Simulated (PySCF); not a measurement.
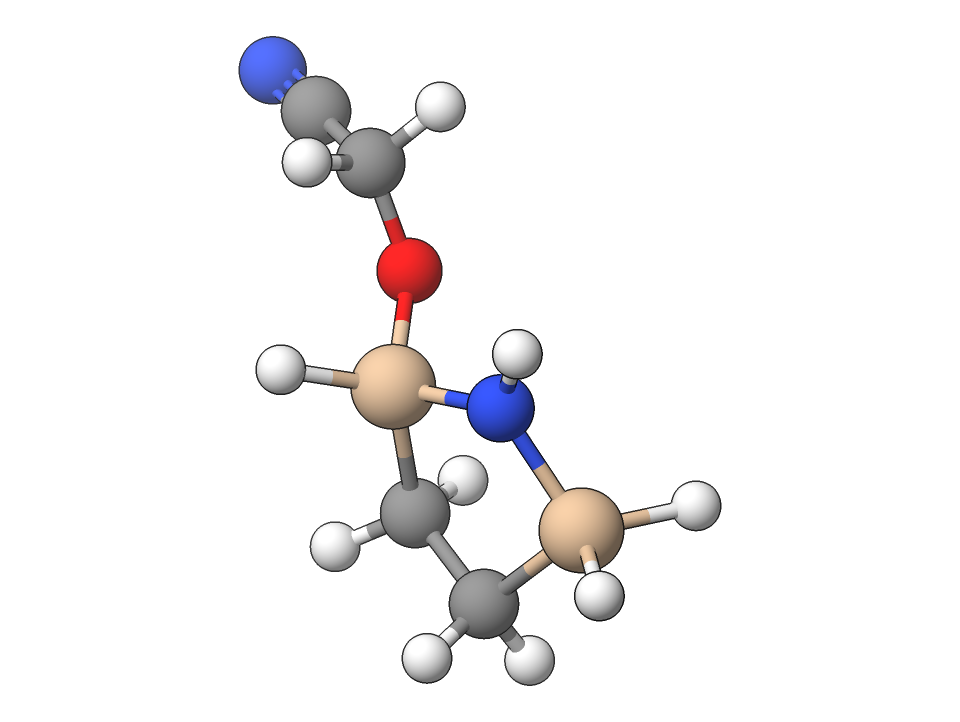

A ball-and-stick model of a molecule. Multiple sticks mark multiple bonds (one Kekulé form). Colours: nitrogen blue, carbon grey, oxygen red, silicon light orange, hydrogen white.

What is the molecular formula?

C4H10N2OSi2, 19 atoms: 4 carbon, 10 hydrogen, 2 nitrogen, 1 oxygen and 2 silicon.

Give the symmetry (Schoenflies symbol).

C1.

Does it have rings?

Independent rings (smallest set): 1 of 5 members.

What is its SMILES?

N#CCO[Si@H]1CC[SiH2]N1

The parts below concern this one geometry. Atoms keep their numbers from picture to picture. Computed geometry: PBE0-D3(BJ)/def2-SVP optimisation. No frequency run is at hand to confirm it as a minimum.

## Electronic properties

No frequency run is at hand to confirm it as a minimum. Method: PBE0/pcSseg-1, gas phase (PySCF 2.14.0).

Estimate the dipole moment.

4.45 D.

Give the LUMO energy (Kohn–Sham orbital) at this level.

0.08 eV.

What is the HOMO energy (Kohn–Sham orbital)?

−7.72 eV.

## Ring current

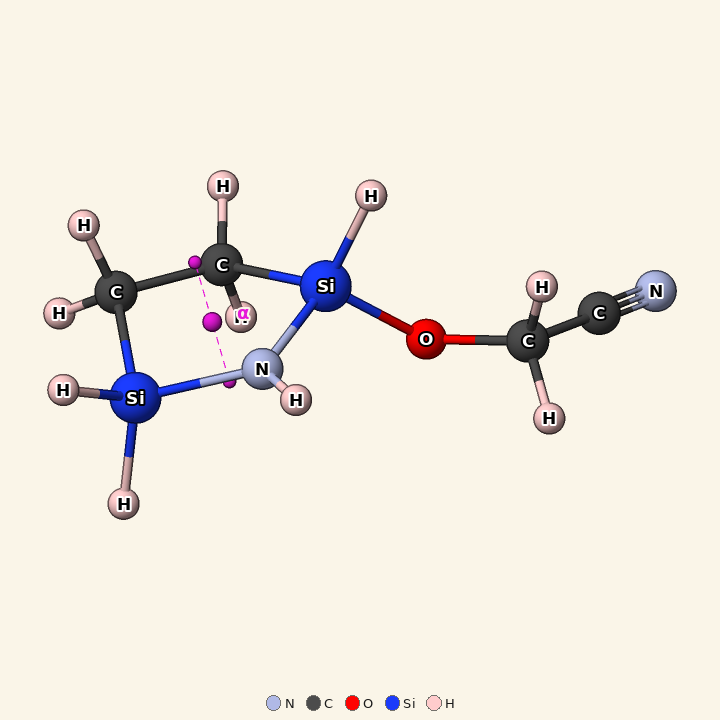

The small points mark where nucleus-independent chemical shifts (NICS) were computed: at the centre of each lettered ring and 1 Å above and below it. No frequency run is at hand to confirm it as a minimum. Properties computed with GIAO PBE0/pcSseg-1 NMR shielding, non-relativistic, IEF-PCM cyclohexane (PySCF 2.14.0).

Give NICS(0), NICS(1) and the out-of-plane component NICS(1)zz for each ring (means of the two sides).

```json
{"ring": "α", "members": "C2NSi2", "NICS(0)": "−5.3", "NICS(1)": "−3.1", "NICS(1)zz": "−0.9"}
```

Values in ppm.

What do the values say about the ring currents?

Ring α: weak, as in a non-aromatic ring. NICS is one index among several.

## NMR shielding

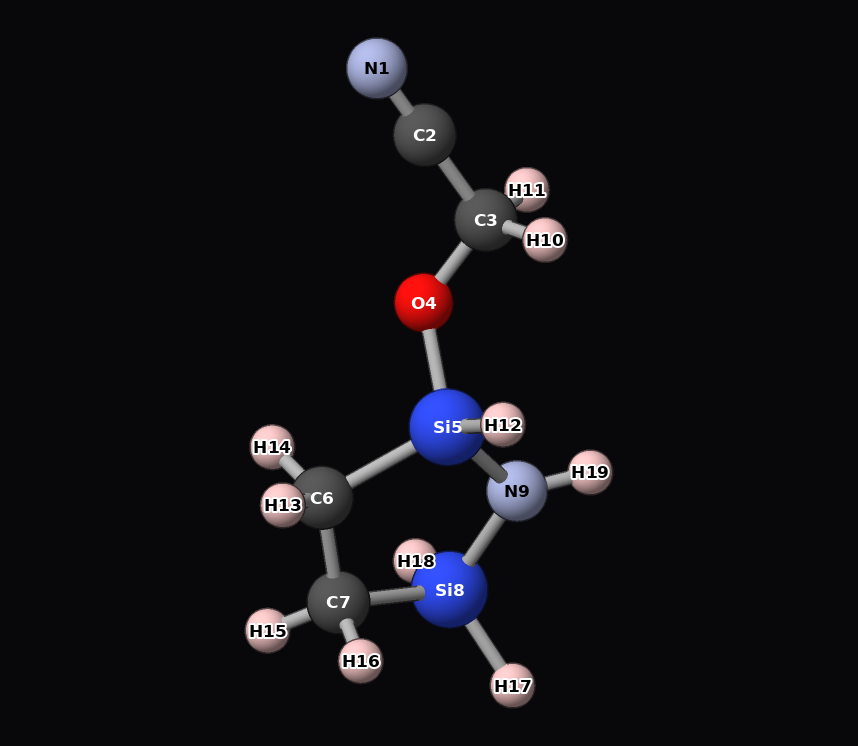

No frequency run is at hand to confirm it as a minimum. Level of theory: GIAO ωB97X-D/pcSseg-1 NMR shielding, non-relativistic, gas phase (PySCF 2.14.0). Principal shieldings σ11 ≤ σ22 ≤ σ33, span Ω = σ33 − σ11, skew κ = 3(σiso − σ22)/Ω.

Which N atom has the most anisotropic shielding?

N1, with a span of 497 ppm.

Give the shielding tensors of the N atoms.

| atom | σ11 | σ22 | σ33 | σiso | Ω | κ |
| --- | --- | --- | --- | --- | --- | --- |
| N1 | −212.6 | −202.4 | 284.0 | −43.7 | 496.7 | 0.96 |
| N9 | 191.7 | 228.9 | 263.0 | 227.8 | 71.2 | −0.04 |

Shieldings and span in ppm.

## Polarisability

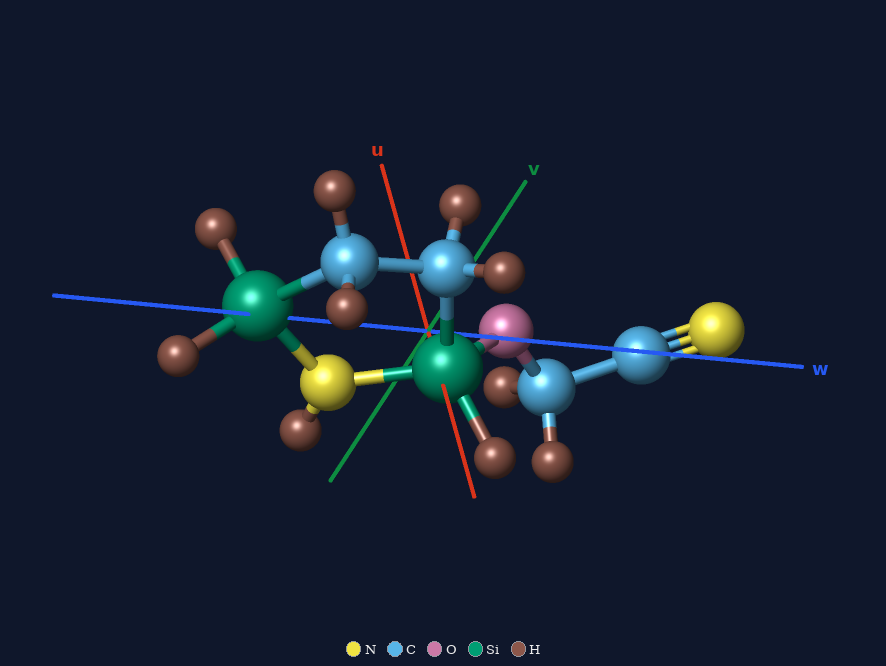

The lines u, v and w are the principal axes of the static dipole polarisability. No frequency run is at hand to confirm it as a minimum. Computed with CAM-B3LYP/def2-SVPD (PySCF 2.14.0).

Along which axis is the molecule most polarisable, and along which least?

Most along w, least along u.

Give the three principal values.

u 91.0, v 100.8, w 135.0 bohr³; mean 108.9, anisotropy 40.0 bohr³.

Wall times with 19 atoms in the input: PBE0/pcSseg-1 NMR shielding (2 runs), 35 to 36 s each; wB97X-D/pcSseg-1 NMR shielding, 43 s; PBE0-D3(BJ)/def2-SVP geometry optimisation, 4.8 min; TDDFT CAM-B3LYP/def2-SVPD, 7.1 min. They ran on one thread of Arm Neoverse V2. The times give a sense of scale, and aren't a controlled comparison. The hosts were shared with other jobs.
